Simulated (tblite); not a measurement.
# Geometry relaxation of CH$_{3}$ClGeO

The run: geometry relaxation of CH$_{3}$ClGeO. Method and program: GFN2-xTB geometry optimisation, gas phase (tblite 0.8.0).

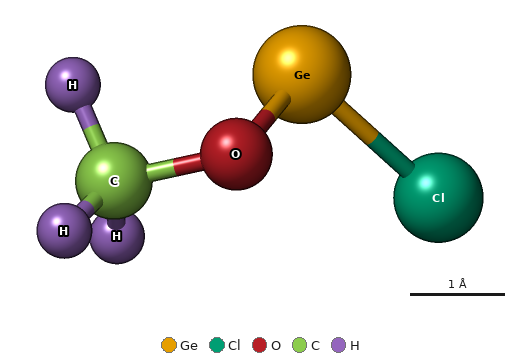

Figure 1. The input geometry (ball-and-stick view, seen at a tilt). Sticks mark near contacts.

## Input
```
{"job": {"kind": "relax", "xc": "GFN2-xTB", "basis": "xTB"}, "charge": 0, "multiplicity": 1}
Ge     1.356855     0.919916    -0.105511
Cl     3.000853    -0.469858    -0.023909
O      0.059818     0.229972     0.891714
C     -0.946612    -0.127298    -0.007281
H     -0.511112    -0.834119    -0.740730
H     -1.789708    -0.575126     0.478941
H     -1.196849     0.860350    -0.524314
```

The first line tells a small driver script what to run in tblite; the rest is the geometry in Å.

Machine: 1 CPU thread, shared host.

Command:
```bash
OMP_NUM_THREADS=1 python <driver script> task.json out
```

## The program's output
```
step      E/eV     max force
  0    -389.00757    1.768
  1    -389.11810    1.148
  2    -389.17896    0.740
  3    -389.21424    0.645
  4    -389.24263    0.807
  5    -389.26748    0.789
  6    -389.31009    0.850
  7    -389.36190    0.928
  8    -389.42298    0.857
  9    -389.48632    0.990
 10    -389.53669    0.898
 11    -389.56858    0.606
 12    -389.59379    0.634
 13    -389.62504    0.628
 14    -389.65326    0.584
 15    -389.67591    0.389
 16    -389.68754    0.394
 17    -389.70310    0.561
 18    -389.71361    0.451
 19    -389.72173    0.284
 20    -389.72487    0.170
 21    -389.72781    0.251
 22    -389.73064    0.215
 23    -389.73335    0.162
 24    -389.73548    0.181
 25    -389.73794    0.202
 26    -389.74147    0.292
 27    -389.74586    0.299
 28    -389.74952    0.172
 29    -389.75182    0.126
 30    -389.75303    0.125
 31    -389.75532    0.185
 32    -389.75919    0.277
 33    -389.76543    0.331
 34    -389.77383    0.344
 35    -389.78545    0.373
 36    -389.80000    0.328
 37    -389.81478    0.265
 38    -389.81996    0.407
 39    -389.82170    0.193
 40    -389.82850    0.182
 41    -389.83001    0.118
 42    -389.83087    0.044
 43    -389.83105    0.044
 44    -389.83110    0.027
 45    -389.83113    0.018
 46    -389.83118    0.012
 47    -389.83119    0.015
 48    -389.83123    0.020
 49    -389.83127    0.026
 50    -389.83139    0.041
 51    -389.83164    0.061
 52    -389.83212    0.083
 53    -389.83279    0.089
 54    -389.83372    0.089
 55    -389.83457    0.085
 56    -389.83497    0.082
 57    -389.83546    0.072
 58    -389.83583    0.047
 59    -389.83593    0.024
 60    -389.83596    0.017
 61    -389.83598    0.008
 62    -389.83598    0.003
```

## Trajectory as extended XYZ (Å, eV, eV/Å), 29 of the 32 frames kept, from step=0 to step=62
```
7
Properties=species:S:1:pos:R:3:forces:R:3 step=0 energy=-389.00757
Ge    1.3569    0.9199   -0.1055    1.0440   1.1690  -0.4600
Cl    3.0009   -0.4699   -0.0239    0.0320  -0.2800   0.1810
O     0.0598    0.2300    0.8917    0.1870  -0.7760   1.2910
C    -0.9466   -0.1273   -0.0073    0.2810   1.1430  -1.3200
H    -0.5111   -0.8341   -0.7407   -0.6240   0.1070  -0.0500
H    -1.7897   -0.5751    0.4789   -0.3570  -0.0080   0.3470
H    -1.1968    0.8604   -0.5243   -0.5620  -1.3530   0.0110
7
Properties=species:S:1:pos:R:3:forces:R:3 step=2 energy=-389.17896
Ge    1.3949    0.9617   -0.1179    0.4580   0.4230   0.1800
Cl    3.0011   -0.4797   -0.0169   -0.0750  -0.0790   0.1080
O     0.0663    0.2034    0.9271    0.1440  -0.1850  -0.2650
C    -0.9425   -0.1035   -0.0321    0.1300  -0.4510   0.5720
H    -0.5338   -0.8303   -0.7458   -0.3330   0.0440  -0.1820
H    -1.7924   -0.5681    0.4842    0.1600   0.2800  -0.0670
H    -1.2204    0.8204   -0.5298   -0.4830  -0.0320  -0.3460
7
Properties=species:S:1:pos:R:3:forces:R:3 step=4 energy=-389.24263
Ge    1.4431    1.0088   -0.1105    0.0800  -0.0490   0.4910
Cl    2.9960   -0.4892   -0.0064   -0.1020   0.0470   0.0480
O     0.0822    0.1796    0.9277    0.3440   0.2150  -0.6980
C    -0.9331   -0.1101   -0.0183   -0.0470  -0.0990   0.0340
H    -0.5663   -0.8274   -0.7600   -0.1250  -0.0990  -0.0890
H    -1.7876   -0.5499    0.4871   -0.0550   0.0010   0.2180
H    -1.2611    0.7921   -0.5507   -0.0940  -0.0170  -0.0060
7
Properties=species:S:1:pos:R:3:forces:R:3 step=6 energy=-389.31009
Ge    1.5061    1.0604   -0.0593   -0.0620  -0.0540   0.3940
Cl    2.9823   -0.4969    0.0101    0.0470  -0.0130   0.0280
O     0.1307    0.1711    0.8690    0.1380   0.2550  -0.5450
C    -0.9301   -0.1228   -0.0088   -0.3510   0.2250  -0.7400
H    -0.6153   -0.8336   -0.7824   -0.0460  -0.2010   0.1110
H    -1.7865   -0.5302    0.5125    0.0190  -0.1860   0.4490
H    -1.3139    0.7559   -0.5723    0.2540  -0.0270   0.3030
7
Properties=species:S:1:pos:R:3:forces:R:3 step=8 energy=-389.42298
Ge    1.6052    1.1398    0.0690    0.0690   0.1610   0.1540
Cl    2.9641   -0.5105    0.0403    0.3070  -0.1300  -0.0010
O     0.2165    0.1819    0.7027   -0.7700  -0.0200  -0.3750
C    -0.9540   -0.1405   -0.0340   -0.2490   0.2020  -0.4380
H    -0.7015   -0.8645   -0.8124   -0.0870  -0.3280   0.2080
H    -1.7743   -0.5099    0.5911    0.4980  -0.1460   0.2450
H    -1.3828    0.7075   -0.5878    0.2310   0.2620   0.2070
7
Properties=species:S:1:pos:R:3:forces:R:3 step=12 energy=-389.59379
Ge    1.7258    1.2176    0.3319   -0.2780  -0.5670   0.0580
Cl    2.9920   -0.5327    0.0820    0.2400   0.1400   0.0210
O     0.2461    0.2457    0.3431    0.3250   0.3060   0.2660
C    -1.0215   -0.1617   -0.1079    0.2050   0.1940   0.0100
H    -0.8527   -0.9745   -0.8216   -0.3560   0.0610   0.0470
H    -1.6537   -0.5028    0.7295    0.3210   0.1180  -0.2470
H    -1.4627    0.7122   -0.5881   -0.4570  -0.2530  -0.1550
7
Properties=species:S:1:pos:R:3:forces:R:3 step=14 energy=-389.65326
Ge    1.7381    1.1960    0.4024   -0.1610  -0.4540   0.0040
Cl    3.0346   -0.5319    0.0919    0.1650   0.1190   0.0250
O     0.2486    0.2840    0.2822    0.2100   0.2120  -0.0240
C    -1.0227   -0.1528   -0.1271    0.1370   0.3070  -0.3290
H    -0.9260   -1.0064   -0.8147   -0.0110   0.3380   0.0060
H    -1.5753   -0.4932    0.7391   -0.2190   0.0460   0.2520
H    -1.5242    0.7081   -0.6049   -0.1220  -0.5670   0.0650
7
Properties=species:S:1:pos:R:3:forces:R:3 step=16 energy=-389.68754
Ge    1.7497    1.1661    0.4628   -0.0130  -0.2030   0.0020
Cl    3.0731   -0.5274    0.1023    0.1620   0.0180   0.0100
O     0.2606    0.3206    0.2201   -0.2360   0.0440  -0.2710
C    -1.0200   -0.1401   -0.1472   -0.0750  -0.1290   0.3030
H    -0.9816   -1.0118   -0.8140    0.2690   0.2840  -0.0490
H    -1.5288   -0.4790    0.7619   -0.0900   0.1820  -0.0370
H    -1.5799    0.6756   -0.6170   -0.0160  -0.1960   0.0430
7
Properties=species:S:1:pos:R:3:forces:R:3 step=18 energy=-389.71361
Ge    1.7568    1.1223    0.5242   -0.0470  -0.0510  -0.0260
Cl    3.1201   -0.5227    0.1110    0.1230  -0.0680  -0.0120
O     0.2558    0.3625    0.1331   -0.1630   0.0250  -0.0740
C    -1.0283   -0.1372   -0.1512   -0.0550  -0.2070   0.3970
H    -1.0053   -0.9994   -0.8176    0.2850  -0.0570  -0.0630
H    -1.5008   -0.4578    0.7892    0.0410   0.1390  -0.1860
H    -1.6250    0.6362   -0.6199   -0.1850   0.2190  -0.0360
7
Properties=species:S:1:pos:R:3:forces:R:3 step=20 energy=-389.72487
Ge    1.7482    1.0989    0.5319    0.0500   0.0420  -0.0010
Cl    3.1423   -0.5239    0.1091    0.0680  -0.0830  -0.0220
O     0.2408    0.3784    0.1155    0.0220   0.0670   0.1020
C    -1.0352   -0.1406   -0.1429   -0.0620   0.0410  -0.1530
H    -0.9857   -0.9941   -0.8193    0.1270  -0.0980   0.0020
H    -1.5010   -0.4505    0.7913   -0.0470  -0.0130   0.0520
H    -1.6361    0.6357   -0.6167   -0.1580   0.0440   0.0200
7
Properties=species:S:1:pos:R:3:forces:R:3 step=22 energy=-389.73064
Ge    1.7473    1.0900    0.5310    0.1160   0.0180  -0.0030
Cl    3.1593   -0.5312    0.1058   -0.0060  -0.0360  -0.0130
O     0.2306    0.3902    0.1217   -0.0230   0.0960   0.0760
C    -1.0420   -0.1399   -0.1462   -0.0160   0.1110  -0.1840
H    -0.9647   -0.9982   -0.8193    0.0040   0.0360   0.0540
H    -1.5032   -0.4474    0.7909   -0.0720  -0.0650   0.0290
H    -1.6541    0.6404   -0.6149   -0.0030  -0.1600   0.0400
7
Properties=species:S:1:pos:R:3:forces:R:3 step=24 energy=-389.73548
Ge    1.7559    1.0835    0.5220    0.1000   0.0000   0.0010
Cl    3.1746   -0.5407    0.1017   -0.0540  -0.0200  -0.0130
O     0.2197    0.4048    0.1428   -0.0710   0.1660   0.0000
C    -1.0457   -0.1353   -0.1504    0.0220  -0.0070   0.0620
H    -0.9413   -0.9937   -0.8185   -0.0530   0.0420   0.0410
H    -1.5141   -0.4451    0.7863   -0.0300  -0.1030  -0.0510
H    -1.6758    0.6303   -0.6149    0.0860  -0.0780  -0.0400
7
Properties=species:S:1:pos:R:3:forces:R:3 step=26 energy=-389.74147
Ge    1.7735    1.0768    0.5079   -0.0220   0.0040   0.0100
Cl    3.1846   -0.5537    0.0951   -0.0690  -0.0490  -0.0260
O     0.2023    0.4360    0.1723   -0.0520   0.1860  -0.0430
C    -1.0470   -0.1304   -0.1494    0.0640  -0.1170   0.2600
H    -0.9175   -0.9837   -0.8141   -0.0090  -0.0420  -0.0210
H    -1.5326   -0.4532    0.7760    0.0390  -0.0970  -0.0470
H    -1.6902    0.6120   -0.6188    0.0490   0.1150  -0.1330
7
Properties=species:S:1:pos:R:3:forces:R:3 step=28 energy=-389.74952
Ge    1.7891    1.0696    0.4912   -0.1330   0.0370   0.0350
Cl    3.1856   -0.5720    0.0837   -0.0880  -0.0830  -0.0410
O     0.1757    0.4876    0.2045    0.0080   0.0540  -0.0230
C    -1.0459   -0.1284   -0.1403    0.0580  -0.0650   0.1480
H    -0.8890   -0.9766   -0.8057    0.0850  -0.0330  -0.0380
H    -1.5530   -0.4776    0.7629    0.1010  -0.0110   0.0310
H    -1.6892    0.6014   -0.6275   -0.0310   0.1020  -0.1120
7
Properties=species:S:1:pos:R:3:forces:R:3 step=32 energy=-389.75919
Ge    1.7733    1.0820    0.4912    0.1010  -0.0610   0.0280
Cl    3.1430   -0.6034    0.0644   -0.1790   0.0540  -0.0060
O     0.1605    0.5263    0.2223   -0.0580  -0.0500   0.0150
C    -1.0381   -0.1304   -0.1306   -0.0060   0.1160  -0.1940
H    -0.8464   -0.9750   -0.8008    0.0450   0.0950   0.0780
H    -1.5428   -0.4989    0.7672    0.0710   0.0880  -0.0520
H    -1.6764    0.6031   -0.6448    0.0260  -0.2430   0.1310
7
Properties=species:S:1:pos:R:3:forces:R:3 step=34 energy=-389.77383
Ge    1.7624    1.0960    0.5041    0.2440  -0.2070  -0.0070
Cl    3.0528   -0.6637    0.0280   -0.2630   0.2180   0.0380
O     0.1314    0.6022    0.2537   -0.1020  -0.0260  -0.0500
C    -1.0199   -0.1233   -0.1260    0.0430   0.0580  -0.1380
H    -0.7582   -0.9530   -0.7907    0.0260   0.0260   0.1330
H    -1.5101   -0.5141    0.7744    0.0220   0.1140  -0.2230
H    -1.6851    0.5598   -0.6747    0.0300  -0.1830   0.2470
7
Properties=species:S:1:pos:R:3:forces:R:3 step=36 energy=-389.80000
Ge    1.7590    1.1028    0.5254    0.1310  -0.2190  -0.0280
Cl    2.8767   -0.7402   -0.0272   -0.2240   0.2350   0.0470
O     0.0834    0.7181    0.2952   -0.0150   0.0490  -0.1230
C    -0.9813   -0.1111   -0.1232    0.1780  -0.0680   0.0960
H    -0.6165   -0.9120   -0.7664    0.0670  -0.1490   0.0960
H    -1.4564   -0.5289    0.7713   -0.0500   0.0210  -0.2330
H    -1.6918    0.4751   -0.7061   -0.0870   0.1310   0.1440
7
Properties=species:S:1:pos:R:3:forces:R:3 step=38 energy=-389.81996
Ge    1.7442    1.1086    0.5571    0.0150  -0.0650  -0.0210
Cl    2.5977   -0.7994   -0.0885    0.0110   0.0330   0.0000
O     0.0427    0.8235    0.3127    0.1800   0.3630   0.0410
C    -0.9133   -0.1026   -0.1211    0.0150  -0.1670   0.1960
H    -0.4561   -0.8743   -0.7273    0.1610  -0.3330  -0.0770
H    -1.3796   -0.5446    0.7592   -0.1180  -0.1210  -0.0350
H    -1.6623    0.3926   -0.7232   -0.2630   0.2900  -0.1050
7
Properties=species:S:1:pos:R:3:forces:R:3 step=40 energy=-389.82850
Ge    1.7491    1.0961    0.5516   -0.0510   0.0780   0.0270
Cl    2.6003   -0.8036   -0.0935   -0.0260  -0.0320  -0.0260
O     0.0286    0.8506    0.3210    0.0880  -0.0140  -0.0360
C    -0.9125   -0.1021   -0.1187    0.0700  -0.0300   0.0910
H    -0.4359   -0.8762   -0.7208    0.0480  -0.0900   0.0300
H    -1.3891   -0.5553    0.7522   -0.0220  -0.0470  -0.0280
H    -1.6673    0.3944   -0.7228   -0.1080   0.1340  -0.0580
7
Properties=species:S:1:pos:R:3:forces:R:3 step=42 energy=-389.83087
Ge    1.7461    1.1075    0.5510    0.0010  -0.0070   0.0050
Cl    2.5717   -0.8075   -0.0981   -0.0010   0.0110  -0.0090
O     0.0326    0.8499    0.3242    0.0250   0.0130  -0.0100
C    -0.9057   -0.1039   -0.1176   -0.0140  -0.0060   0.0150
H    -0.4262   -0.8812   -0.7162    0.0220  -0.0270   0.0270
H    -1.3857   -0.5619    0.7502   -0.0160  -0.0020  -0.0390
H    -1.6594    0.4009   -0.7246   -0.0180   0.0180   0.0120
7
Properties=species:S:1:pos:R:3:forces:R:3 step=44 energy=-389.83110
Ge    1.7472    1.1075    0.5502   -0.0070   0.0080   0.0100
Cl    2.5727   -0.8057   -0.0980    0.0070  -0.0060  -0.0140
O     0.0337    0.8492    0.3236    0.0070  -0.0110  -0.0020
C    -0.9060   -0.1046   -0.1178   -0.0120   0.0230  -0.0080
H    -0.4259   -0.8841   -0.7139    0.0030   0.0010   0.0150
H    -1.3887   -0.5632    0.7475   -0.0100   0.0050  -0.0090
H    -1.6598    0.4048   -0.7228    0.0120  -0.0190   0.0080
7
Properties=species:S:1:pos:R:3:forces:R:3 step=46 energy=-389.83118
Ge    1.7477    1.1076    0.5502   -0.0020  -0.0030   0.0060
Cl    2.5793   -0.8044   -0.0977    0.0020   0.0030  -0.0110
O     0.0355    0.8462    0.3230   -0.0030  -0.0010   0.0020
C    -0.9077   -0.1041   -0.1179    0.0070   0.0020   0.0020
H    -0.4289   -0.8848   -0.7132    0.0010  -0.0060   0.0060
H    -1.3919   -0.5621    0.7465   -0.0080   0.0040   0.0060
H    -1.6608    0.4055   -0.7220    0.0040   0.0010  -0.0110
7
Properties=species:S:1:pos:R:3:forces:R:3 step=48 energy=-389.83123
Ge    1.7469    1.1073    0.5510    0.0100  -0.0070   0.0050
Cl    2.5781   -0.8050   -0.1005   -0.0030   0.0120  -0.0080
O     0.0349    0.8474    0.3239   -0.0080   0.0000   0.0080
C    -0.9070   -0.1035   -0.1175   -0.0020  -0.0160   0.0040
H    -0.4264   -0.8847   -0.7106   -0.0010  -0.0070   0.0010
H    -1.3935   -0.5620    0.7456    0.0010   0.0110   0.0090
H    -1.6598    0.4044   -0.7230    0.0030   0.0070  -0.0190
7
Properties=species:S:1:pos:R:3:forces:R:3 step=50 energy=-389.83139
Ge    1.7448    1.1059    0.5537    0.0290  -0.0120   0.0040
Cl    2.5720   -0.8056   -0.1106   -0.0110   0.0250  -0.0030
O     0.0321    0.8505    0.3288   -0.0060  -0.0020   0.0160
C    -0.9048   -0.1028   -0.1160   -0.0270  -0.0310   0.0030
H    -0.4183   -0.8851   -0.7026   -0.0030  -0.0090  -0.0070
H    -1.3982   -0.5608    0.7441    0.0120   0.0230   0.0070
H    -1.6544    0.4017   -0.7284    0.0060   0.0050  -0.0210
7
Properties=species:S:1:pos:R:3:forces:R:3 step=54 energy=-389.83372
Ge    1.7394    1.0903    0.5854    0.0170  -0.0060   0.0070
Cl    2.5563   -0.7705   -0.2214   -0.0180   0.0300   0.0040
O     0.0200    0.8380    0.3884    0.0200   0.0220   0.0270
C    -0.9020   -0.1067   -0.1020   -0.0530  -0.0030  -0.0050
H    -0.3828   -0.9180   -0.6149   -0.0220  -0.0490  -0.0460
H    -1.4752   -0.5225    0.7317    0.0160   0.0600  -0.0450
H    -1.5824    0.3932   -0.7982    0.0410  -0.0540   0.0580
7
Properties=species:S:1:pos:R:3:forces:R:3 step=56 energy=-389.83497
Ge    1.7438    1.0822    0.6042   -0.0400   0.0100   0.0120
Cl    2.5685   -0.7386   -0.2685    0.0080  -0.0130  -0.0120
O     0.0246    0.8168    0.4118   -0.0010   0.0330  -0.0010
C    -0.9072   -0.1107   -0.0977    0.0450   0.0030   0.0030
H    -0.3922   -0.9450   -0.5785   -0.0280  -0.0350  -0.0330
H    -1.5161   -0.4927    0.7252   -0.0140   0.0360  -0.0370
H    -1.5482    0.3919   -0.8276    0.0300  -0.0330   0.0680
7
Properties=species:S:1:pos:R:3:forces:R:3 step=58 energy=-389.83583
Ge    1.7444    1.0743    0.6238   -0.0190   0.0040   0.0010
Cl    2.5822   -0.7131   -0.3057    0.0090  -0.0120  -0.0060
O     0.0294    0.8029    0.4244   -0.0250   0.0070  -0.0070
C    -0.9082   -0.1136   -0.0942    0.0340  -0.0300   0.0090
H    -0.4049   -0.9692   -0.5519   -0.0130   0.0050   0.0010
H    -1.5480   -0.4654    0.7184    0.0040   0.0180  -0.0220
H    -1.5217    0.3879   -0.8459    0.0110   0.0060   0.0250
7
Properties=species:S:1:pos:R:3:forces:R:3 step=60 energy=-389.83596
Ge    1.7424    1.0724    0.6276    0.0060   0.0020  -0.0020
Cl    2.5823   -0.7089   -0.3156    0.0000   0.0000   0.0010
O     0.0282    0.8019    0.4284   -0.0100  -0.0060  -0.0010
C    -0.9064   -0.1150   -0.0930   -0.0090  -0.0110   0.0020
H    -0.4047   -0.9743   -0.5452   -0.0030   0.0100   0.0070
H    -1.5550   -0.4597    0.7156    0.0110   0.0050  -0.0120
H    -1.5135    0.3873   -0.8490    0.0050   0.0000   0.0050
7
Properties=species:S:1:pos:R:3:forces:R:3 step=62 energy=-389.83598
Ge    1.7424    1.0736    0.6252    0.0010   0.0000   0.0000
Cl    2.5811   -0.7109   -0.3129    0.0000   0.0000   0.0000
O     0.0275    0.8024    0.4287    0.0000  -0.0010   0.0000
C    -0.9063   -0.1151   -0.0931   -0.0020   0.0000   0.0010
H    -0.4037   -0.9724   -0.5471   -0.0010   0.0020   0.0010
H    -1.5530   -0.4619    0.7154    0.0010   0.0000  -0.0020
H    -1.5147    0.3881   -0.8473    0.0010  -0.0010   0.0010
```

## Summary

```csv
quantity,value
outcome,converged
total energy,−389.8360 eV
wall time,1.7 s
peak memory,0.18 GiB
```

Hardware used: one thread of Arm Neoverse V1. The machine was shared with other jobs.
